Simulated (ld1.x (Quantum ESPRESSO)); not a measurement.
# Sb: generating and testing a TM potential

Aim: build the potential from the settings below, then test how well it stands in for the atom: other configurations, scattering, ghost states and the plane-wave cutoff that it needs.

Program: ld1.x (Quantum ESPRESSO) 7.5. Reference atom: LDA (PW92), scalar-relativistic, spherical and spin-unpolarised. All values are calculated.

## (1) Settings

Typed settings, in words:

```
element                 : antimony (Sb, Z = 51)
type                    : norm-conserving Troullier–Martins (Kleinman–Bylander form)
frozen core             : [Kr] 4d10
valence charge          : 5
reference configuration : 5s2 5p3
partial waves           : 5s (bound): rc 1.80 bohr; 5d channel at 0.15 Ry: rc 1.55 bohr; 5p (bound): rc 1.95 bohr
local potential         : the p channel
core correction         : Bessel-smoothed model core, default radius (core density twice the valence density)
```

An earlier all-electron run gives the scale for the radii.

All-electron outer shells of the reference configuration (LDA (PW92), scalar-relativistic, ld1.x):

| shell | level (eV) | outermost node (bohr) | outermost maximum (bohr) |
| --- | --- | --- | --- |
| 4p | -101.61 | 0.39 | 0.76 |
| 4d | -33.56 | 0.38 | 0.84 |
| 5s | -13.09 | 0.95 | 1.88 |
| 5p | -4.99 | 1.04 | 2.32 |

## (2) Generation

The input, Sb.in:

```
 &input
   title='Sb', zed=51., rel=1, dft='PW', iswitch=3,
   config='[Kr] 4d10 5s2 5p3 5d-2',
   nld=3, rlderiv=2.15, eminld=-3.0, emaxld=5.0, deld=0.02
 /
 &inputp
   pseudotype=2, tm=.true., lloc=1,
   nlcc=.true., new_core_ps=.true.,
   file_pseudopw='Sb.UPF', file_wfcaegen='ae.wfc', file_wfcncgen='nc.wfc', file_beta='beta', file_chi='chi'
 /
3
5S  1  0   2.00   0.00  1.80  1.80  0.0
5D  3  2  -2.00   0.15  1.55  1.55  0.0
5P  2  1   3.00   0.00  1.95  1.95  0.0
 &test
   configts(1)='5s2 5p3'
 /
```

Run with:

```
$ ld1.x < Sb.in > Sb.out
```

What the program wrote to Sb.out (without the banner and most projector matrices):

```text
     Program LD1 v.7.5
     --------------------------- All-electron run ----------------------------

     Sb
     scalar relativistic calculation

     atomic number is 51.00
     dft =PW   lsd =0 sic =0 latt =0  beta=0.20 tr2=1.0E-14
     Exchange-correlation= PW
                           (   1   4   0   0   0   0   0)
     mesh =1243 r(mesh) =  98.80758 a.u. xmin = -7.00 dx = 0.01250
     1 Ry =  13.60569312 eV, c = 137.03599908

     n l     nl                  e(Ry)          e(Ha)          e(eV)
     1 0     1S 1( 2.00)     -2224.8633     -1112.4317    -30270.8078
     2 0     2S 1( 2.00)      -338.6274      -169.3137     -4607.2603
     2 1     2P 1( 6.00)      -304.1820      -152.0910     -4138.6070
     3 0     3S 1( 2.00)       -66.3499       -33.1749      -902.7364
     3 1     3P 1( 6.00)       -55.1207       -27.5603      -749.9548
     4 0     4S 1( 2.00)       -10.9142        -5.4571      -148.4955
     4 1     4P 1( 6.00)        -7.4679        -3.7340      -101.6061
     3 2     3D 1(10.00)       -37.9340       -18.9670      -516.1182
     4 2     4D 1(10.00)        -2.4665        -1.2332       -33.5583
     5 0     5S 1( 2.00)        -0.9618        -0.4809       -13.0853
     5 1     5P 1( 3.00)        -0.3670        -0.1835        -4.9927

     final scf error:  8.4E-15 reached in  36 iterations

     Etot =  -12951.934647 Ry,   -6475.967323 Ha, -176220.048155 eV

     Ekin =   13543.010712 Ry,    6771.505356 Ha,  184262.047709 eV
     Encl =  -31335.942556 Ry,  -15667.971278 Ha, -426347.218133 eV
     Eh   =    5170.143085 Ry,    2585.071543 Ha,   70343.380223 eV
     Exc  =    -329.145889 Ry,    -164.572944 Ha,   -4478.257954 eV

     normalization and overlap integrals

     s(1S/1S) =  1.000000  <r> =   0.0284  <r2> =    0.0011  r(max) =   0.0184
     s(2S/2S) =  1.000000  <r> =   0.1227  <r2> =    0.0178  r(max) =   0.1034
     s(2P/2P) =  1.000000  <r> =   0.1072  <r2> =    0.0140  r(max) =   0.0826
     s(3S/3S) =  1.000000  <r> =   0.3311  <r2> =    0.1253  r(max) =   0.2991
     s(3P/3P) =  1.000000  <r> =   0.3292  <r2> =    0.1257  r(max) =   0.2954
     s(4S/4S) =  1.000000  <r> =   0.7907  <r2> =    0.7076  r(max) =   0.7266
     s(4P/4P) =  1.000000  <r> =   0.8524  <r2> =    0.8303  r(max) =   0.7639
     s(3D/3D) =  1.000000  <r> =   0.3057  <r2> =    0.1108  r(max) =   0.2449
     s(4D/4D) =  1.000000  <r> =   1.0318  <r2> =    1.2596  r(max) =   0.8442
     s(5S/5S) =  1.000000  <r> =   2.2153  <r2> =    5.5935  r(max) =   1.8789
     s(5P/5P) =  1.000000  <r> =   2.9039  <r2> =    9.8264  r(max) =   2.3237

     ------------------------ End of All-electron run ------------------------

     --------------------- Generating NC pseudopotential ---------------------

      Generating local pot.: lloc=1, matching radius rcloc =   1.9500

      Computing core charge for nlcc:

       r > 1.62 : true rho core
      Core charge pseudized with two Bessel functions
      Integrated core pseudo-charge :  14.41

      Wfc   5S  rcut= 1.810  Using Troullier-Martins method

      Wfc   5D  rcut= 1.558  Using Troullier-Martins method

     ------------------- End of pseudopotential generation -------------------

     [... the all-electron block is printed once more ...]


     Computing logarithmic derivative in   2.14244
     Computing logarithmic derivative in   2.14244
     Computing the partial wave expansion
     R is outside the sphere for l=    0 j= 0.00
       no projector for channel:   1
     R is outside the sphere for l=    2 j= 0.00

     ---------------------- Testing the pseudopotential ----------------------

     Sb
     scalar relativistic calculation

     atomic number is 51.00   valence charge is  5.00
     dft =PW   lsd =0 sic =0 latt =0  beta=0.20 tr2=1.0E-14
     mesh =1243 r(mesh) =  98.80758 xmin = -7.00 dx = 0.01250

     n l     nl             e AE (Ry)        e PS (Ry)    De AE-PS (Ry)
     1 0     5S   1( 2.00)       -0.96175       -0.96176        0.00000
     2 1     5P   1( 3.00)       -0.36695       -0.36695       -0.00000

     eps = 7.1E-15  iter =  9

     Etot =  -12951.934647 Ry,   -6475.967323 Ha, -176220.048155 eV
     Etotps =   -35.374540 Ry,     -17.687270 Ha,    -481.295140 eV

     Ekin =       3.235455 Ry,       1.617727 Ha,      44.020607 eV
     Encl =     -19.198570 Ry,      -9.599285 Ha,    -261.209855 eV
     Ehrt =       8.605108 Ry,       4.302554 Ha,     117.078460 eV
     Ecxc =     -27.725731 Ry,     -13.862865 Ha,    -377.227784 eV
     (Ecc =     -24.244155 Ry,     -12.122077 Ha,    -329.858533 eV)
     Epseu=      -0.290802 Ry,      -0.145401 Ha,      -3.956569 eV

     ---------------------- End of pseudopotential test ----------------------
```

Run time: 1.9 s. Hardware: 1 thread of Neoverse-V1, shared host. (Generation and the later configuration tests together.)

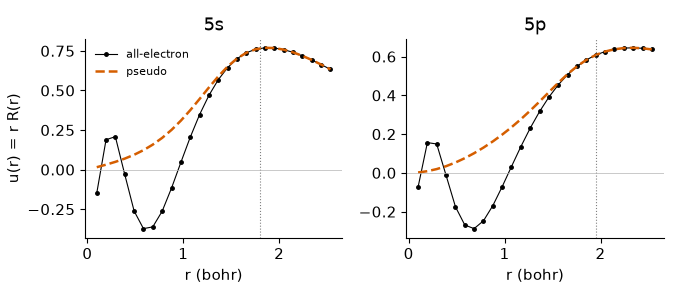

Bound waves of the atom and their pseudo partners (5s, 5p), with the matching radii dotted. The curves join 26 sampled radii, too few to resolve the innermost nodes.

(Continued in part 2 of 2.)
